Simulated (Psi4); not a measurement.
# NO2F (nitryl fluoride) at PBE0/cc-pVTZ

What is the energy change on altering one bond length of NO2F (nitryl fluoride) at PBE0/cc-pVTZ? 

Program for the calculation: Psi4 1.11.

**1. The system as given**

NO2F: 4 atoms, total charge 0, spin state singlet. SMILES: `O=[N+]([O-])F`. Geometry: relaxed at PBE0-D4/def2-TZVP.

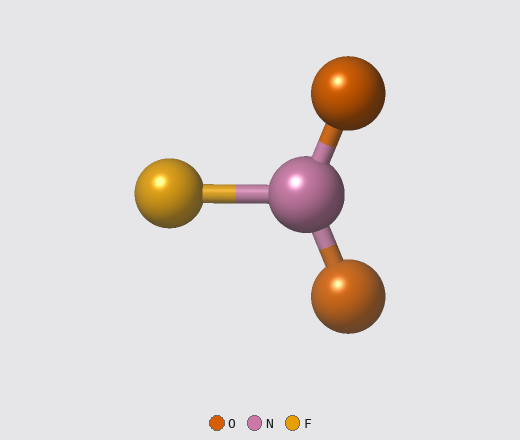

The structure, seen from a chosen angle (oxygen orange, nitrogen pink, fluorine amber).

**2. Energy and forces at PBE0/cc-pVTZ**

The input, fno2.json:

```json
{
  "schema_name": "qcschema_input",
  "schema_version": 1,
  "molecule": {
    "schema_name": "qcschema_molecule",
    "schema_version": 2,
    "symbols": ["O", "N", "O", "F"],
    "geometry": [0.35581653, 0.888039, 2.11696569, 0.15064897, -0.13568234, 0.16845019, 0.90060568, -2.01951251, -0.71219998, -1.40707118, 1.26715585, -1.5732159],
    "molecular_charge": 0,
    "molecular_multiplicity": 1,
    "fix_symmetry": "c1"
  },
  "driver": "gradient",
  "model": {
    "method": "pbe0",
    "basis": "cc-pVTZ"
  },
  "keywords": {
    "puream": true,
    "e_convergence": 1e-09,
    "d_convergence": 1e-08,
    "scf_type": "pk",
    "dft_radial_points": 99,
    "dft_spherical_points": 590,
    "scf_properties": ["QUADRUPOLE", "DIPOLE", "MAYER_INDICES"]
  }
}
```

Started as:

```sh
$ psi4 --qcschema fno2.json -n 1 --memory 1600MB
```

stdout (excerpt; [...] marks lines left out):

```text
[...]
  Running in c1 symmetry.
[...]
  Nuclear repulsion =  124.476506328331524
[...]
  Multiplicity = 1
[...]
  Nalpha       = 16
  Nbeta        = 16
[...]
    Number of basis functions: 120
[...]
   @RKS iter   1:  -304.55061773051546    2.29717e-02   5.94534e-03 ADIIS/DIIS
[...]
   @RKS iter  11:  -304.70462937542675   -8.58904e-11   9.57767e-09 DIIS
[...]
    Orbital Energies [Eh]
    ---------------------
    Doubly Occupied:
       1A    -24.821222     2A    -19.322032     3A    -19.322017
       4A    -14.736931     5A     -1.397764     6A     -1.240291
       7A     -1.208400     8A     -0.738686     9A     -0.652326
      10A     -0.650576    11A     -0.611681    12A     -0.481310
      13A     -0.462499    14A     -0.422559    15A     -0.405689
      16A     -0.379748
[...]
  @RKS Final Energy:  -304.70462937542675
   => Energetics <=
    Nuclear Repulsion Energy =            124.4765063283315243
    One-Electron Energy =                -666.1960041178529082
    Two-Electron Energy =                 262.9047412008615083
    DFT Exchange-Correlation Energy =     -25.8898727867668796
    Empirical Dispersion Energy =           0.0000000000000000
    VV10 Nonlocal Energy =                  0.0000000000000000
    Total Energy =                       -304.7046293754267481
[...]
 Multipole Moments:
 ------------------------------------------------------------------------------------
     Multipole            Electronic (a.u.)      Nuclear  (a.u.)        Total (a.u.)
 ------------------------------------------------------------------------------------
 L = 1.  Multiply by 2.5417464519 to convert [e a0] to [Debye]
 Dipole X            :         -0.6070279            0.6708565            0.0638286
 Dipole Y            :          0.5466571           -0.6041481           -0.0574910
 Dipole Z            :         -0.6787003            0.7500699            0.0713696
 Magnitude           :                                                    0.1116823
 L = 2.  Multiply by 1.3450342976 to convert [e a0^2] to [Debye ang]
 Quadrupole XX       :        -40.2662727           25.4173136          -14.8489590
 Quadrupole XY       :         28.9633231          -28.1567101            0.8066130
[...]
  -Total Gradient:
     Atom            X                  Y                   Z
    ------   -----------------  -----------------  -----------------
       1       -0.000179576101    -0.000690356095    -0.001417300069
       2        0.001139954385    -0.001032653100     0.001277409892
       3       -0.000565584510     0.001366483513     0.000582606913
       4       -0.000396649810     0.000358197478    -0.000444791057
[...]
```

The result, in JSON:

```text
{
 "driver": "gradient",
 "model": {
  "method": "pbe0",
  "basis": "cc-pVTZ"
 },
 "success": true,
 "return_result": [-0.00017957610059238932, -0.0006903560950097809, -0.0014173000685928638, 0.001139954385418085, -0.0010326530999913985, 0.0012774098920421972, -0.0005655845095813017, 0.001366483512782124, 0.0005826069131223688, -0.0003966498102528776, 0.0003581974776832447, -0.0004447910567156321],
 "properties": {
  "calcinfo_nbasis": 120,
  "calcinfo_nmo": 120,
  "calcinfo_nalpha": 16,
  "calcinfo_nbeta": 16,
  "calcinfo_natom": 4,
  "nuclear_repulsion_energy": 124.47650632833152,
  "return_energy": -304.70462937542675,
  "return_gradient": [-0.00017957610059238932, -0.0006903560950097809, -0.0014173000685928638, 0.001139954385418085, -0.0010326530999913985, 0.0012774098920421972, -0.0005655845095813017, 0.001366483512782124, 0.0005826069131223688, -0.0003966498102528776, 0.0003581974776832447, -0.0004447910567156321],
  "scf_one_electron_energy": -666.1960041178529,
  "scf_two_electron_energy": 262.9047412008615,
  "scf_xc_energy": -25.88987278676688,
  "scf_dipole_moment": [0.06382863582474407, -0.057490982616948294, 0.07136963421218323],
  "scf_total_energy": -304.70462937542675,
  "scf_total_gradient": [-0.00017957610059238932, -0.0006903560950097809, -0.0014173000685928638, 0.001139954385418085, -0.0010326530999913985, 0.0012774098920421972, -0.0005655845095813017, 0.001366483512782124, 0.0005826069131223688, -0.0003966498102528776, 0.0003581974776832447, -0.0004447910567156321],
  "scf_iterations": 11
 }
}
```

Wall time 34 s (1 thread of AMD EPYC 7R43 (Zen 3), shared host); peak memory 0.73 GiB.

**3. The distorted shape**

The input, fno2.xyz:

```xyz
4
FNO2
O      0.311961     0.358556     1.258525
N      0.203391    -0.183174     0.227415
O      0.600251    -1.180054    -0.238605
F     -0.744590     0.670550    -0.832510
```

The input, run.py:

```python
import psi4

psi4.set_memory('1600 MB')
psi4.set_num_threads(1)
psi4.set_output_file('output.dat', False)

with open('fno2.xyz') as f:
    atoms = ''.join(f.readlines()[2:])
molecule = psi4.geometry('0 1\n' + atoms + 'symmetry c1')

psi4.set_options({
    'puream': True,
    'e_convergence': 1e-09,
    'd_convergence': 1e-08,
    'scf_type': 'pk',
    'dft_radial_points': 99,
    'dft_spherical_points': 590,
})

e_tot, wfn = psi4.gradient('pbe0/cc-pVTZ', return_wfn=True)
psi4.oeprop(wfn, 'MAYER_INDICES', 'MULLIKEN_CHARGES', 'QUADRUPOLE')
print('gradient / Eh bohr^-1')
print(e_tot.np.round(6))
print(f'energy = {wfn.energy():.10f} Eh')
```

Started as:

```sh
$ python run.py
```

output.dat (excerpt; [...] marks lines left out):

```text
[...]
  Running in c1 symmetry.
[...]
  Nuclear repulsion =  118.641498230217323
[...]
  Multiplicity = 1
[...]
  Nalpha       = 16
  Nbeta        = 16
[...]
    Number of basis functions: 120
[...]
   @RKS iter   1:  -304.53902166931630   -1.71260e-01   5.82003e-03 ADIIS/DIIS
[...]
   @RKS iter  12:  -304.69167707090236   -1.25056e-12   2.81995e-09 DIIS
[...]
  @RKS Final Energy:  -304.69167707090236
   => Energetics <=
    Nuclear Repulsion Energy =            118.6414982302173229
    One-Electron Energy =                -654.7388675567270866
    Two-Electron Energy =                 257.2333690042911485
    DFT Exchange-Correlation Energy =     -25.8276767486836967
    Empirical Dispersion Energy =           0.0000000000000000
    VV10 Nonlocal Energy =                  0.0000000000000000
    Total Energy =                       -304.6916770709023581
[...]
  -Total Gradient:
     Atom            X                  Y                   Z
    ------   -----------------  -----------------  -----------------
       1        0.010079162094    -0.001922884065     0.021442192725
       2        0.006782373406    -0.006113693597     0.007585884153
       3        0.013302512938    -0.019128883109     0.004698750985
       4       -0.030163083645     0.027164591190    -0.033725748552
[...]
 Multipole Moments:
 ------------------------------------------------------------------------------------
     Multipole            Electronic (a.u.)      Nuclear  (a.u.)        Total (a.u.)
 ------------------------------------------------------------------------------------
 L = 1.  Multiply by 2.5417464519 to convert [e a0] to [Debye]
 Dipole X            :         -0.4082944            0.7536606            0.3453662
 Dipole Y            :          0.3676860           -0.6787187           -0.3110327
 Dipole Z            :         -0.4565018            0.8426521            0.3861503
 Magnitude           :                                                    0.6042608
 L = 2.  Multiply by 1.3450342976 to convert [e a0^2] to [Debye ang]
 Quadrupole XX       :        -46.5594770           31.4886271          -15.0708499
 Quadrupole XY       :         34.4955482          -33.6243211            0.8712272
[...]
```

On the terminal:

```text
gradient / Eh bohr^-1
[[ 0.010079 -0.001923  0.021442]
 [ 0.006782 -0.006114  0.007586]
 [ 0.013303 -0.019129  0.004699]
 [-0.030163  0.027165 -0.033726]]
energy = -304.6916770709 Eh
```

It took 34 s on 1 thread of AMD EPYC 7R43 (Zen 3), shared host; peak memory 0.75 GiB.

**4. Results**

At PBE0/cc-pVTZ:

| quantity | value |
| --- | --- |
| first shape: total energy | -304.70463 Eh |
| first shape: dipole moment | 0.28 D |
| first shape: HOMO energy | -10.33 eV |
| first shape: LUMO energy | -2.42 eV |
| first shape: HOMO–LUMO gap | 7.91 eV |
| first shape: largest force on an atom | 0.103 eV/Å |
| distorted shape: total energy | -304.69168 Eh |
| distorted shape: dipole moment | 1.54 D |
| distorted shape: HOMO energy | -10.67 eV |
| distorted shape: LUMO energy | -3.03 eV |
| distorted shape: HOMO–LUMO gap | 7.64 eV |
| distorted shape: largest force on an atom | 2.714 eV/Å |
| energy change with the N2–F4 bond stretched from 1.442 to 1.659 Å | 0.352 eV |

**Reading.** With the N2–F4 bond stretched from 1.442 to 1.659 Å the energy rises by 0.35 eV (34.0 kJ/mol). Mulliken charges (distorted shape) run from -0.28 on F4 to +0.49 on N2.
